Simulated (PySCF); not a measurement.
# Run report: C₂H₂ClGa, energy and gradient calculation

C₂H₂ClGa, SMILES C#[C][GaH][Cl], computed with HF/STO-3G, RHF (PySCF 2.14.0).

The geometry comes from this level: PBE0-D4/def2-TZVP. Figures and captions count atoms from 1; the log counts them from 0 in places.

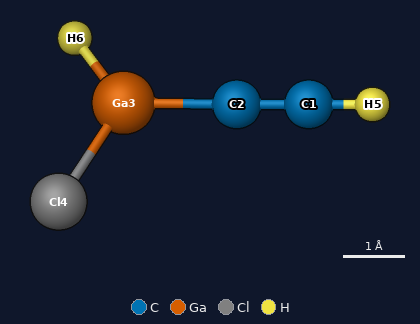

Fig. 1: The input geometry (ball-and-stick view, seen at a tilt; atoms are numbered from 1 in the order of the input). Sticks mark near contacts. Bond lengths as drawn: Cl–Ga 2.14 Å, C–C 1.21 Å, C–Ga 1.90 Å, C–H 1.07 Å and Ga–H 1.55 Å.

## Input (calc.py)
```python
from pyscf import gto, scf

mol = gto.M(
    atom=[
    ('C', (0.577800, 1.057900, -1.454500)),
    ('C', (0.247000, 0.412500, -0.488700)),
    ('Ga', (-0.252900, -0.587200, 1.048000)),
    ('Cl', (-1.745400, -2.085600, 0.724100)),
    ('H', (0.867100, 1.625700, -2.309900)),
    ('H', (0.306500, -0.423300, 2.481100)),
],
    charge=0,
    verbose=4,
    max_memory=1860,
    basis='sto-3g',
)

mf = scf.RHF(mol)
mf.conv_tol = 1e-10
mf.kernel()
if not mf.converged:
    mf = mf.newton().run(mf.mo_coeff, mf.mo_occ)

e_final = mf.e_tot
print('Final energy', e_final)
grad = mf.nuc_grad_method().kernel()
mf.analyze()
```

Command:
```bash
OMP_NUM_THREADS=1 python calc.py
```

## What the program printed
```
PySCF version 2.14.0

[INPUT] num. atoms = 6
[INPUT] num. electrons = 62
[INPUT] charge = 0
[INPUT] spin (= nelec alpha-beta = 2S) = 0
[INPUT] symmetry False subgroup None
[INPUT] Mole.unit = angstrom
[INPUT] Symbol           X                Y                Z      unit          X                Y                Z       unit  Magmom
[INPUT]  1 C      0.577800000000   1.057900000000  -1.454500000000 AA    1.091883754774   1.999141267177  -2.748606648180 Bohr   0.0
[INPUT]  2 C      0.247000000000   0.412500000000  -0.488700000000 AA    0.466762352768   0.779512026383  -0.923509157075 Bohr   0.0
[INPUT]  3 Ga    -0.252900000000  -0.587200000000   1.048000000000 AA   -0.477911736903  -1.109647180345   1.980432978544 Bohr   0.0
[INPUT]  4 Cl    -1.745400000000  -2.085600000000   0.724100000000 AA   -3.298327977816  -3.941212805393   1.368350686798 Bohr   0.0
[INPUT]  5 H      0.867100000000   1.625700000000  -2.309900000000 AA    1.638581522610   3.072127760705  -4.365078375133 Bohr   0.0
[INPUT]  6 H      0.306500000000  -0.423300000000   2.481100000000 AA    0.579201057179  -0.799921068528   4.688599487658 Bohr   0.0

nuclear repulsion = 282.712589887037
number of shells = 21
number of NR pGTOs = 117
number of NR cGTOs = 39
basis = sto-3g
ecp = {}

******** <class 'pyscf.scf.hf.RHF'> ********
method = RHF
initial guess = minao
damping factor = 0
level_shift factor = 0
DIIS = <class 'pyscf.scf.diis.CDIIS'>
diis_start_cycle = 1
diis_space = 8
diis_damp = 0
SCF conv_tol = 1e-10
SCF conv_tol_grad = None
SCF max_cycles = 50
direct_scf = True
direct_scf_tol = 1e-13
Set gradient conv threshold to 1e-05
Initial guess from minao.
init E= -2429.06477299643
  HOMO = -0.435915991893336  LUMO = -0.21070958165975  gap/eV = 6.12818
cycle= 1 E= -2431.25814586974  delta_E= -2.19  |g|= 0.609  |ddm|= 3.27
  HOMO = -0.0903485019833006  LUMO = 0.174778043260809  gap/eV = 7.21446
cycle= 2 E= -2431.36113619972  delta_E= -0.103  |g|= 0.477  |ddm|= 1.39
  HOMO = -0.249835721362933  LUMO = 0.141493179521771  gap/eV = 10.64860
cycle= 3 E= -2431.42205727839  delta_E= -0.0609  |g|= 0.0714  |ddm|= 0.533
  HOMO = -0.30290408302148  LUMO = 0.133687837878972  gap/eV = 11.88027
cycle= 4 E= -2431.42452379009  delta_E= -0.00247  |g|= 0.0186  |ddm|= 0.139
  HOMO = -0.306743365735945  LUMO = 0.13413157263168  gap/eV = 11.99682
cycle= 5 E= -2431.42477509204  delta_E= -0.000251  |g|= 0.00489  |ddm|= 0.0585
  HOMO = -0.308440472393596  LUMO = 0.133617305427397  gap/eV = 12.02900
cycle= 6 E= -2431.42480112362  delta_E= -2.6e-05  |g|= 0.00204  |ddm|= 0.0176
  HOMO = -0.308550634919597  LUMO = 0.13382518255476  gap/eV = 12.03766
cycle= 7 E= -2431.42480882753  delta_E= -7.7e-06  |g|= 0.000861  |ddm|= 0.0116
  HOMO = -0.30879963415846  LUMO = 0.133772590191007  gap/eV = 12.04300
cycle= 8 E= -2431.42481041882  delta_E= -1.59e-06  |g|= 0.00045  |ddm|= 0.00484
  HOMO = -0.30875652971823  LUMO = 0.133806297944969  gap/eV = 12.04275
cycle= 9 E= -2431.42481102936  delta_E= -6.11e-07  |g|= 0.000214  |ddm|= 0.00342
  HOMO = -0.308763917038793  LUMO = 0.133819519852777  gap/eV = 12.04331
cycle= 10 E= -2431.42481119459  delta_E= -1.65e-07  |g|= 9.41e-05  |ddm|= 0.00192
  HOMO = -0.308764046218542  LUMO = 0.133822986290389  gap/eV = 12.04341
cycle= 11 E= -2431.42481122543  delta_E= -3.08e-08  |g|= 3.9e-05  |ddm|= 0.000885
  HOMO = -0.308763929304349  LUMO = 0.133823360323209  gap/eV = 12.04341
cycle= 12 E= -2431.42481122961  delta_E= -4.18e-09  |g|= 1.57e-05  |ddm|= 0.00034
  HOMO = -0.308768162648409  LUMO = 0.133821756223575  gap/eV = 12.04349
cycle= 13 E= -2431.42481123  delta_E= -3.87e-10  |g|= 8.85e-06  |ddm|= 7.93e-05
  HOMO = -0.308767811787865  LUMO = 0.133822119226041  gap/eV = 12.04349
cycle= 14 E= -2431.42481123011  delta_E= -1.15e-10  |g|= 2.67e-06  |ddm|= 4.51e-05
  HOMO = -0.308768401248907  LUMO = 0.13382185528326  gap/eV = 12.04349
cycle= 15 E= -2431.42481123012  delta_E= -8.19e-12  |g|= 6.69e-07  |ddm|= 1.57e-05
  HOMO = -0.308768221889589  LUMO = 0.133821893527628  gap/eV = 12.04349
```

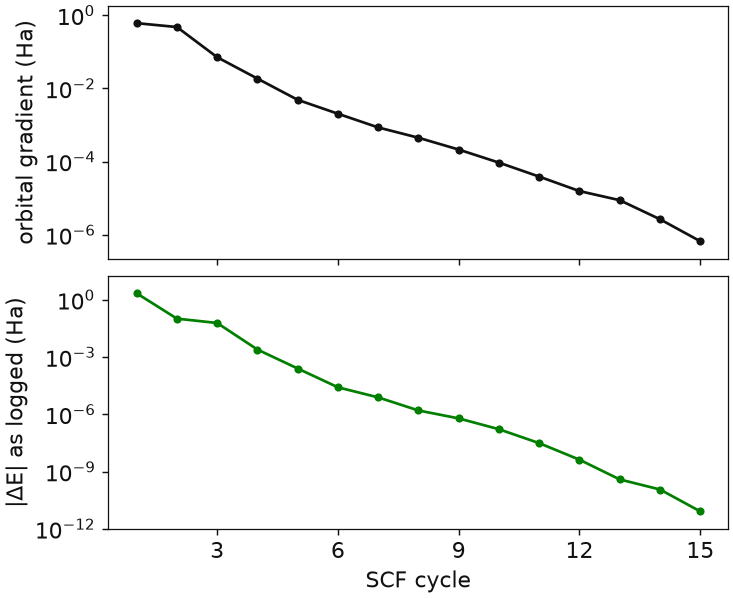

Fig. 2: Convergence of the self-consistent field: orbital gradient and size of the energy change against the SCF cycle. The residual falls at every step.

```
Extra cycle  E= -2431.42481123012  delta_E= 1.36e-12  |g|= 4.16e-07  |ddm|= 1.87e-06
converged SCF energy = -2431.42481123012
Final energy -2431.424811230118

******** <class 'pyscf.grad.rhf.Gradients'> for <class 'pyscf.scf.hf.RHF'> ********
unit = Eh/Bohr
--------------- RHF gradients ---------------
         x                y                z
0 C     0.0214850383     0.0416927410    -0.0620366999
1 C    -0.0006304995    -0.0021047624     0.0049122191
2 Ga    -0.0219411816    -0.0266198220     0.0105612768
3 Cl    -0.0208610194    -0.0208171524    -0.0049624874
4 H    -0.0004792167    -0.0008100375     0.0009932608
5 H     0.0224268789     0.0086590333     0.0505324306
----------------------------------------------
**** SCF Summaries ****
Total Energy =                       -2431.424811230117939
Nuclear Repulsion Energy =             282.712589887036756
One-electron Energy =                -3965.285611110931313
Two-electron Energy =                 1251.148209993776845
Two-electron Coulomb Energy =         1364.449058044028789
DFT Exchange-Correlation Energy =     -113.300848050251943
HOMO-LUMO gap [eV] =                    12.043490479254254
**** MO energy ****
MO #1   energy= -374.656658308592  occ= 2
MO #2   energy= -103.633875993675  occ= 2
MO #3   energy= -46.7257916939208  occ= 2
MO #4   energy= -41.9474162912722  occ= 2
MO #5   energy= -41.9423412323852  occ= 2
MO #6   energy= -41.9421151725174  occ= 2
MO #7   energy= -10.9948972374552  occ= 2
MO #8   energy= -10.9551350750777  occ= 2
MO #9   energy= -10.3247975314058  occ= 2
MO #10  energy= -7.76789197212978  occ= 2
MO #11  energy= -7.76379322438512  occ= 2
MO #12  energy= -7.76316877478109  occ= 2
MO #13  energy= -5.82329708608417  occ= 2
MO #14  energy= -3.97150164335866  occ= 2
MO #15  energy= -3.96728181586233  occ= 2
MO #16  energy= -3.96508783531651  occ= 2
MO #17  energy= -0.984527046668502 occ= 2
MO #18  energy= -0.943849605802709 occ= 2
MO #19  energy= -0.680327110727588 occ= 2
MO #20  energy= -0.572925469419324 occ= 2
MO #21  energy= -0.476185923431421 occ= 2
MO #22  energy= -0.434218230178029 occ= 2
MO #23  energy= -0.405027158985844 occ= 2
MO #24  energy= -0.400308444321521 occ= 2
MO #25  energy= -0.386925807850217 occ= 2
MO #26  energy= -0.373300568894092 occ= 2
MO #27  energy= -0.369509388155736 occ= 2
MO #28  energy= -0.350429975122627 occ= 2
MO #29  energy= -0.334649205732458 occ= 2
MO #30  energy= -0.328593428672785 occ= 2
MO #31  energy= -0.308768221889589 occ= 2
MO #32  energy= 0.133821893527628  occ= 0
MO #33  energy= 0.294933143683286  occ= 0
MO #34  energy= 0.360521929169768  occ= 0
MO #35  energy= 0.429727264475217  occ= 0
MO #36  energy= 0.485054227183552  occ= 0
MO #37  energy= 0.603952924237765  occ= 0
MO #38  energy= 0.657734898548109  occ= 0
MO #39  energy= 1.38794885727849   occ= 0
 ** Mulliken pop on meta-lowdin orthogonal AOs  **
 ** Mulliken pop  **
pop of  0 C 1s            1.99989
pop of  0 C 2s            1.05670
pop of  0 C 2px           0.98015
pop of  0 C 2py           0.99046
pop of  0 C 2pz           1.03853
pop of  1 C 1s            1.99986
pop of  1 C 2s            1.11691
pop of  1 C 2px           0.99275
pop of  1 C 2py           1.01562
pop of  1 C 2pz           1.03905
pop of  2 Ga 1s           2.00000
pop of  2 Ga 2s           1.99999
pop of  2 Ga 3s           1.99871
pop of  2 Ga 4s           1.08236
pop of  2 Ga 2px          2.00000
pop of  2 Ga 2py          2.00000
pop of  2 Ga 2pz          2.00000
pop of  2 Ga 3px          1.99885
pop of  2 Ga 3py          1.99886
pop of  2 Ga 3pz          1.99902
pop of  2 Ga 4px          0.41184
pop of  2 Ga 4py          0.43917
pop of  2 Ga 4pz          0.81855
pop of  2 Ga 3dxy         1.92502
pop of  2 Ga 3dyz         1.96154
pop of  2 Ga 3dz^2        1.91833
pop of  2 Ga 3dxz         1.97345
pop of  2 Ga 3dx2-y2      1.99548
pop of  3 Cl 1s           2.00000
pop of  3 Cl 2s           1.99985
pop of  3 Cl 3s           1.90098
pop of  3 Cl 2px          1.99982
pop of  3 Cl 2py          1.99982
pop of  3 Cl 2pz          1.99996
pop of  3 Cl 3px          1.70091
pop of  3 Cl 3py          1.70338
pop of  3 Cl 3pz          1.95471
pop of  4 H 1s            0.92381
pop of  5 H 1s            1.06565
 ** Mulliken atomic charges  **
charge of    0C =     -0.06573
charge of    1C =     -0.16420
charge of    2Ga =      0.47883
charge of    3Cl =     -0.25944
charge of    4H =      0.07619
charge of    5H =     -0.06565
Dipole moment(X, Y, Z, Debye):  1.79299,  1.82221,  0.31689
```

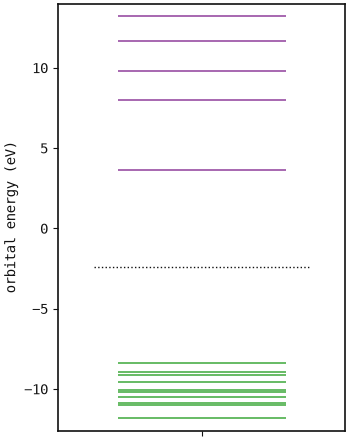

Fig. 3: Orbital energies near the frontier; the dotted line parts filled from empty levels, and levels within 0.02 eV of each other stand side by side. Highest filled −8.40 eV, lowest empty 3.64 eV, 12.04 eV apart.

## Results in brief

| quantity | value |
| --- | --- |
| outcome | converged |
| total energy | −2431.424811 hartree |
| basis functions | 39 |
| largest force | 3.999 eV/Å |
| HOMO | −8.40 eV |
| LUMO | 3.64 eV |
| dipole moment | 2.58 D |
| hardware | 1 thread of Intel Xeon @ 2.70GHz, 189 GiB of memory available, shared host |
| wall time | 4.2 s |
| peak memory | 0.12 GiB |
